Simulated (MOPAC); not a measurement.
Frequency calculation, with input and output: GeBNH5 (part 1 of 2)

The run: frequency calculation of GeBNH5, multiplicity 2, SMILES B[N][GeH3]. Method and program: PM6-D3H4, unrestricted, dispersion D3H4 (MOPAC 23.2.5).

The geometry was optimised with PM6-D3H4.

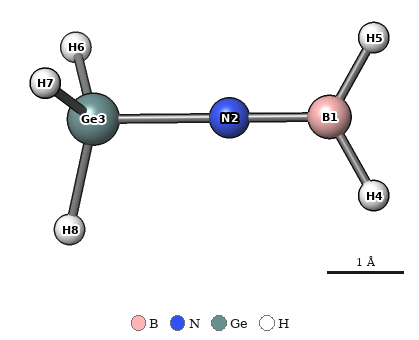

*The structure (ball-and-stick view, seen at a tilt; atoms are numbered from 1 in the order of the input). Sticks mark near contacts.*

Bond lengths as drawn: B–H 1.20 Å, B–N 1.33 Å, Ge–H 1.52 Å and Ge–N 1.81 Å.

**Input (calc.mop)**
```
PM6-D3H4 THERMO(298,398,100) FORCE DOUBLET UHF AUX(PRECISION=9) THREADS=1
BGeH5N, PM6-D3H4
B[N][GeH3]
B -0.797108 1 1.046305 1 -1.169612 1
N -0.173727 1 0.254770 1 -0.294395 1
Ge 0.672618 1 -0.823920 1 0.894717 1
H -1.719695 1 0.616396 1 -1.800462 1
H -0.425937 1 2.176071 1 -1.310800 1
H 0.817380 1 0.010309 1 2.160439 1
H 2.002979 1 -1.192364 1 0.253200 1
H -0.268212 1 -2.011097 1 1.061155 1
```

Machine: 1 thread of Intel Xeon @ 2.50GHz (Skylake/Cascade Lake), 64 GiB of memory available, shared host.

Command:
```bash
mopac calc.mop
```

**Output**
```
MOPAC v23.2.5
PM6-D3H4 CALCULATION RESULTS

 *  PM6-D3H4   - CORRECT DISPERSION AND HYDROGEN BOND TERMS USING THE D3H4 METHOD
 *  DOUBLET    - SPIN STATE DEFINED AS A DOUBLET
 *  UHF        - UNRESTRICTED HARTREE-FOCK CALCULATION
 *  FORCE      - FORCE CALCULATION SPECIFIED
 *  THREADS=1  - MULTI-THREADING NOT USED
 *  AUX        - OUTPUT AUXILIARY INFORMATION
 *  THERMO     - THERMODYNAMIC QUANTITIES TO BE CALCULATED
PM6-D3H4 THERMO(298,398,100) FORCE DOUBLET UHF AUX(PRECISION=9) THREADS=1
 BGeH5N, PM6-D3H4
 B[N][GeH3]
   ATOM   CHEMICAL          X               Y               Z
  NUMBER   SYMBOL      (ANGSTROMS)     (ANGSTROMS)     (ANGSTROMS)

     1       B         -0.79710800  *   1.04630500  *  -1.16961200  *
     2       N         -0.17372700  *   0.25477000  *  -0.29439500  *
     3      Ge          0.67261800  *  -0.82392000  *   0.89471700  *
     4       H         -1.71969500  *   0.61639600  *  -1.80046200  *
     5       H         -0.42593700  *   2.17607100  *  -1.31080000  *
     6       H          0.81738000  *   0.01030900  *   2.16043900  *
     7       H          2.00297900  *  -1.19236400  *   0.25320000  *
     8       H         -0.26821200  *  -2.01109700  *   1.06115500  *

          CARTESIAN COORDINATES

    NO.       ATOM           X           Y           Z

     1         B         -0.7971      1.0463     -1.1696
     2         N         -0.1737      0.2548     -0.2944
     3        Ge          0.6726     -0.8239      0.8947
     4         H         -1.7197      0.6164     -1.8005
     5         H         -0.4259      2.1761     -1.3108
     6         H          0.8174      0.0103      2.1604
     7         H          2.0030     -1.1924      0.2532
     8         H         -0.2682     -2.0111      1.0612

           Empirical Formula: H5 N B Ge  =     8 atoms

      MOLECULAR POINT GROUP   :   C1

 DOUBLET STATE CALCULATION

          UHF CALCULATION, NO. OF ALPHA ELECTRONS =    9
                           NO. OF BETA  ELECTRONS =    8

          HEAT OF FORMATION =      47.702576 KCALS/MOLE

          CARTESIAN COORDINATE DERIVATIVES

   NUMBER  ATOM         X            Y            Z

     1       B     -0.000578     0.000256    -0.000848
     2       N      0.004374     0.000234     0.004768
     3      Ge     -0.004118     0.005838    -0.001255
     4       H     -0.000666    -0.000773     0.001684
     5       H     -0.000215     0.001398    -0.004696
     6       H      0.001234    -0.004817     0.001070
     7       H      0.003032    -0.001291     0.000768
     8       H     -0.003064    -0.000844    -0.001491

 DIPOLE           X         Y         Z       TOTAL
 POINT-CHG.     3.144     0.046    -0.057     3.145
 HYBRID        -0.061    -0.000     0.001     0.061
 SUM            3.083     0.046    -0.055     3.084

          GRADIENT NORM =   0.01316

          MOLECULAR WEIGHT =  102.45

          ROTATIONAL CONSTANTS IN CM(-1)

          A =    1.93275495   B =    0.11785582   C =    0.11608623

           PRINCIPAL MOMENTS OF INERTIA IN UNITS OF 10**(-40)*GRAM-CM**2

          A =       14.4833   B =      237.5169   C =      241.1376

          ORIENTATION OF MOLECULE IN FORCE CALCULATION

    NO.       ATOM         X         Y         Z

     1          B      -2.5072   -0.0023    0.0002
     2          N      -1.1726   -0.0023    0.0002
     3         Ge       0.6423    0.0006    0.0002
     4          H      -3.0969    1.0179   -0.2128
     5          H      -3.0965   -1.0231    0.2118
     6          H       1.0452   -1.2063   -0.8365
     7          H       1.0615   -0.1035    1.4599
     8          H       1.0161    1.3304   -0.6433

    FIRST DERIVATIVES WILL BE USED IN THE CALCULATION OF SECOND DERIVATIVES

          ESTIMATED TIME TO COMPLETE CALCULATION =        0.38 SECONDS

    FOR POINT-GROUP C1   THERE ARE   1 UNIQUE SYMMETRY FUNCTIONS.

 STEP:   1 TIME =     0.00 SECS, INTEGRAL =      0.00 TIME LEFT: 172799.99
 STEP:   2 TIME =     0.00 SECS, INTEGRAL =      0.01 TIME LEFT: 172799.98
 STEP:   3 TIME =     0.01 SECS, INTEGRAL =      0.02 TIME LEFT: 172799.98
 STEP:   4 TIME =     0.00 SECS, INTEGRAL =      0.02 TIME LEFT: 172799.97
 STEP:   5 TIME =     0.00 SECS, INTEGRAL =      0.02 TIME LEFT: 172799.97
 STEP:   6 TIME =     0.00 SECS, INTEGRAL =      0.03 TIME LEFT: 172799.96
 STEP:   7 TIME =     0.00 SECS, INTEGRAL =      0.03 TIME LEFT: 172799.96
 STEP:   8 TIME =     0.01 SECS, INTEGRAL =      0.04 TIME LEFT: 172799.95
 STEP:   9 TIME =     0.00 SECS, INTEGRAL =      0.04 TIME LEFT: 172799.95
 STEP:  10 TIME =     0.00 SECS, INTEGRAL =      0.05 TIME LEFT: 172799.95
 STEP:  11 TIME =     0.00 SECS, INTEGRAL =      0.05 TIME LEFT: 172799.94
 STEP:  12 TIME =     0.00 SECS, INTEGRAL =      0.05 TIME LEFT: 172799.94
 STEP:  13 TIME =     0.00 SECS, INTEGRAL =      0.06 TIME LEFT: 172799.93
 STEP:  14 TIME =     0.01 SECS, INTEGRAL =      0.07 TIME LEFT: 172799.93
 STEP:  15 TIME =     0.00 SECS, INTEGRAL =      0.07 TIME LEFT: 172799.92
 STEP:  16 TIME =     0.01 SECS, INTEGRAL =      0.08 TIME LEFT: 172799.91
 STEP:  17 TIME =     0.00 SECS, INTEGRAL =      0.08 TIME LEFT: 172799.91
 STEP:  18 TIME =     0.00 SECS, INTEGRAL =      0.09 TIME LEFT: 172799.91
 STEP:  19 TIME =     0.00 SECS, INTEGRAL =      0.09 TIME LEFT: 172799.90
 STEP:  20 TIME =     0.00 SECS, INTEGRAL =      0.09 TIME LEFT: 172799.90
 STEP:  21 TIME =     0.00 SECS, INTEGRAL =      0.09 TIME LEFT: 172799.90
 STEP:  22 TIME =     0.00 SECS, INTEGRAL =      0.10 TIME LEFT: 172799.89
 STEP:  23 TIME =     0.00 SECS, INTEGRAL =      0.10 TIME LEFT: 172799.89
 STEP:  24 TIME =     0.00 SECS, INTEGRAL =      0.11 TIME LEFT: 172799.89

(To convert to Hartree/Bohr^2, multiply by (10^(-21) x N x a0^2)/(4.184 x 627.51) =  0.0642)

           FORCE MATRIX IN MILLIDYNES/ANGSTROM

                  B  1       N  2      Ge  3       H  4       H  5       H  6
 ------------------------------------------------------------------------------
     B    1  10.928210
     N    2   6.280858  10.247849
    Ge    3   0.481417   2.329425   7.165140
     H    4   3.957636   0.587565   0.043221   4.447682
     H    5   3.955642   0.588006   0.051345   0.339749   4.446542
     H    6   0.023161   0.285806   2.709525   0.005532   0.011175   3.119147
     H    7   0.030735   0.301054   2.716404   0.008442   0.011764   0.232542
     H    8   0.021231   0.271389   2.693085   0.006749   0.004094   0.235037

                  H  7       H  8
 ------------------------------
     H    7   3.125817
     H    8   0.233454   3.106271

          HEAT OF FORMATION =      47.702576 KCALS/MOLE

          ZERO POINT ENERGY      30.255 KCAL/MOL

           NORMAL COORDINATE ANALYSIS (Total motion = 1 Angstrom)

   Root No.       1         2         3         4         5         6         7         8

                 1 A       2 A       3 A       4 A       5 A       6 A       7 A       8 A

                  96.2     179.9     209.9     507.3     550.3     576.7     673.6     787.0

           1   -0.0001   -0.0003    0.0002    0.1737    0.0075   -0.0043    0.0002   -0.0285
           2   -0.0004   -0.0633   -0.0207    0.0026   -0.0180    0.0009    0.0802    0.0001
           3    0.0005    0.0143   -0.0952   -0.0001    0.0038    0.0043   -0.0167   -0.0004
           4   -0.0001   -0.0004    0.0000    0.1457    0.0050   -0.0023   -0.0001   -0.0130
           5   -0.0009    0.1337    0.0360    0.0043   -0.0257   -0.0094   -0.0557   -0.0003
           6   -0.0013   -0.0296    0.1638   -0.0040    0.0054   -0.0444    0.0116    0.0004
           7    0.0000    0.0001   -0.0000   -0.0622   -0.0027    0.0015   -0.0001   -0.0044
           8    0.0004   -0.0099   -0.0023   -0.0019    0.0116    0.0030    0.0036   -0.0009
           9    0.0003    0.0022   -0.0102    0.0015   -0.0024    0.0140   -0.0008    0.0012
          10    0.0002   -0.1758   -0.0023    0.1759    0.0868   -0.0039   -0.3111   -0.0285
          11    0.0593   -0.1636   -0.0389    0.0034    0.0288   -0.0033   -0.1152    0.0003
          12    0.2856    0.0339   -0.1753    0.0011   -0.0166   -0.0161    0.0225    0.0011
          13   -0.0014    0.1750    0.0029    0.2003   -0.0725   -0.0034    0.3126   -0.0271
          14   -0.0588   -0.1626   -0.0399   -0.0132    0.0330    0.0007   -0.1152   -0.0001
          15   -0.2850    0.0379   -0.1797    0.0009    0.0037    0.0048    0.0257    0.0019
          16   -0.0144   -0.0904   -0.1180    0.0918   -0.2231   -0.2919   -0.0441    0.2859
          17   -0.0822   -0.0467   -0.0123    0.0426   -0.1098   -0.0002   -0.0339    0.1041
          18    0.1114    0.0102   -0.0541   -0.0078    0.0434   -0.1506    0.0239   -0.0171
          19    0.0057   -0.0381    0.1534    0.1101   -0.0842    0.3699   -0.0171    0.2664
          20    0.1316   -0.0486   -0.0114    0.0266   -0.1445   -0.0446   -0.0546    0.0413
          21    0.0078    0.0107   -0.0561   -0.0367    0.0154   -0.1169    0.0019   -0.0735
          22    0.0095    0.1311   -0.0373    0.0176    0.3347   -0.1008    0.0690    0.3035
          23   -0.0647   -0.0441   -0.0126   -0.0099   -0.0951   -0.0455   -0.0241   -0.0807
          24   -0.1277    0.0104   -0.0538   -0.0057    0.0135   -0.1572   -0.0025   -0.0018

   Root No.       9        10        11        12        13        14        15        16

                 9 A      10 A      11 A      12 A      13 A      14 A      15 A      16 A

                 812.7     817.0     884.0    1059.0    1445.0    2264.5    2269.1    2362.6

           1   -0.0032    0.0037   -0.0000   -0.0561   -0.2646   -0.0001    0.0001    0.0008
           2    0.0014    0.0031   -0.0205   -0.0002   -0.0001   -0.0002   -0.0001    0.0000
           3    0.0052   -0.0010   -0.0982    0.0000   -0.0001    0.0001   -0.0003   -0.0000
           4   -0.0009    0.0010   -0.0000   -0.0194    0.2640   -0.0001   -0.0000   -0.0041
           5   -0.0021   -0.0084    0.0029    0.0001   -0.0005   -0.0015   -0.0004    0.0000
           6   -0.0073    0.0022    0.0136    0.0000    0.0009    0.0004   -0.0015   -0.0000
           7   -0.0007    0.0009   -0.0000    0.0013   -0.0057    0.0001   -0.0001   -0.0028
           8   -0.0018   -0.0068    0.0002    0.0000    0.0002   -0.0088   -0.0025    0.0001
           9   -0.0064    0.0018    0.0009   -0.0000   -0.0003    0.0024   -0.0091   -0.0001
          10   -0.0036   -0.0084   -0.0002    0.3869   -0.1463    0.0000    0.0000    0.0000
          11   -0.0044   -0.0042    0.0809    0.2444    0.0507    0.0003    0.0000   -0.0002
          12   -0.0207    0.0018    0.3882   -0.0500   -0.0105   -0.0001    0.0008    0.0001
          13   -0.0016    0.0144   -0.0003    0.3856   -0.1466   -0.0000    0.0000   -0.0000
          14   -0.0048   -0.0034    0.0806   -0.2437   -0.0505   -0.0000    0.0004    0.0002
          15   -0.0200    0.0025    0.3882    0.0502    0.0106   -0.0000    0.0011   -0.0000
          16   -0.0981   -0.1646   -0.0253    0.0011   -0.0441   -0.0908   -0.1131    0.0840
          17   -0.1632    0.1581   -0.0146    0.0004   -0.0239    0.2379    0.3265   -0.2648
          18    0.2104   -0.2868    0.0094    0.0003   -0.0151    0.1942    0.2008   -0.1840
          19    0.1984   -0.1047    0.0355    0.0001   -0.0515   -0.0475    0.1426    0.0895
          20    0.1452    0.4056    0.0072    0.0005   -0.0031   -0.0189   -0.0437   -0.0230
          21   -0.0306    0.0530   -0.0092   -0.0000    0.0319   -0.1552    0.4602    0.3269
          22    0.0042    0.1433   -0.0078    0.0020   -0.0343    0.1336   -0.0260    0.0740
          23    0.1734    0.0180    0.0114   -0.0011    0.0222    0.4360   -0.0992    0.2792
          24    0.3670    0.0815    0.0193    0.0000   -0.0103   -0.2173    0.0131   -0.1352

   Root No.      17        18

                17 A      18 A

                2811.4    2857.7

           1   -0.0418    0.0002
           2   -0.0004   -0.0689
           3    0.0000    0.0143
           4   -0.0018    0.0000
           5   -0.0000   -0.0019
           6    0.0000    0.0004
           7    0.0000   -0.0000
           8    0.0000   -0.0001
           9   -0.0000    0.0000
          10    0.2340   -0.2464
          11   -0.4052    0.3867
          12    0.0845   -0.0807
          13    0.2363    0.2439
          14    0.4092    0.3828
          15   -0.0848   -0.0794
          16    0.0002    0.0005
          17   -0.0001   -0.0002
          18   -0.0001   -0.0001
          19   -0.0000    0.0002
          20   -0.0000    0.0000
          21   -0.0000    0.0001
          22    0.0005   -0.0006
          23    0.0001   -0.0002
          24   -0.0000    0.0001

           MASS-WEIGHTED COORDINATE ANALYSIS (NORMAL COORDINATES)

   Root No.       1         2         3         4         5         6         7         8

                 1 A       2 A       3 A       4 A       5 A       6 A       7 A       8 A

                  96.2     179.9     209.9     507.3     550.3     576.7     673.6     787.0

           1   -0.0005   -0.0015    0.0006    0.5703    0.0489   -0.0239    0.0011   -0.1754
           2   -0.0027   -0.3043   -0.0866    0.0085   -0.1172    0.0052    0.4425    0.0007
           3    0.0035    0.0685   -0.3977   -0.0005    0.0246    0.0241   -0.0921   -0.0026
           4   -0.0007   -0.0020    0.0002    0.5445    0.0374   -0.0147   -0.0005   -0.0909
           5   -0.0068    0.7317    0.1714    0.0162   -0.1904   -0.0599   -0.3496   -0.0018
           6   -0.0103   -0.1622    0.7786   -0.0149    0.0398   -0.2834    0.0730    0.0027
           7    0.0006    0.0011   -0.0001   -0.5297   -0.0451    0.0217   -0.0021   -0.0694
           8    0.0077   -0.1235   -0.0246   -0.0163    0.1963    0.0430    0.0509   -0.0138
           9    0.0051    0.0270   -0.1106    0.0124   -0.0408    0.2031   -0.0107    0.0196
          10    0.0005   -0.2580   -0.0030    0.1764    0.1726   -0.0067   -0.5240   -0.0534
          11    0.1243   -0.2401   -0.0497    0.0034    0.0572   -0.0057   -0.1941    0.0005
          12    0.5993    0.0498   -0.2235    0.0011   -0.0330   -0.0275    0.0379    0.0021
          13   -0.0028    0.2569    0.0037    0.2008   -0.1440   -0.0058    0.5266   -0.0508
          14   -0.1233   -0.2386   -0.0509   -0.0133    0.0655    0.0012   -0.1940   -0.0002
          15   -0.5980    0.0556   -0.2292    0.0009    0.0073    0.0082    0.0433    0.0036
          16   -0.0302   -0.1327   -0.1505    0.0921   -0.4436   -0.4994   -0.0743    0.5368
          17   -0.1724   -0.0685   -0.0157    0.0427   -0.2183   -0.0003   -0.0571    0.1954
          18    0.2336    0.0149   -0.0690   -0.0078    0.0862   -0.2576    0.0402   -0.0320
          19    0.0120   -0.0560    0.1956    0.1104   -0.1674    0.6329   -0.0288    0.5001
          20    0.2760   -0.0713   -0.0146    0.0266   -0.2873   -0.0763   -0.0920    0.0775
          21    0.0164    0.0157   -0.0715   -0.0368    0.0306   -0.1999    0.0032   -0.1379
          22    0.0200    0.1924   -0.0475    0.0177    0.6654   -0.1724    0.1163    0.5698
          23   -0.1358   -0.0647   -0.0160   -0.0099   -0.1890   -0.0778   -0.0406   -0.1514
          24   -0.2679    0.0153   -0.0686   -0.0057    0.0268   -0.2690   -0.0041   -0.0034

   Root No.       9        10        11        12        13        14        15        16

                 9 A      10 A      11 A      12 A      13 A      14 A      15 A      16 A

                 812.7     817.0     884.0    1059.0    1445.0    2264.5    2269.1    2362.6
```

Time and hardware: the MOPAC run behind this (8 atoms in its input) took 0.18 s of wall time on one thread of Intel Xeon Platinum 8259CL (Skylake/Cascade Lake). The machine was shared with other jobs, which can slow a run.
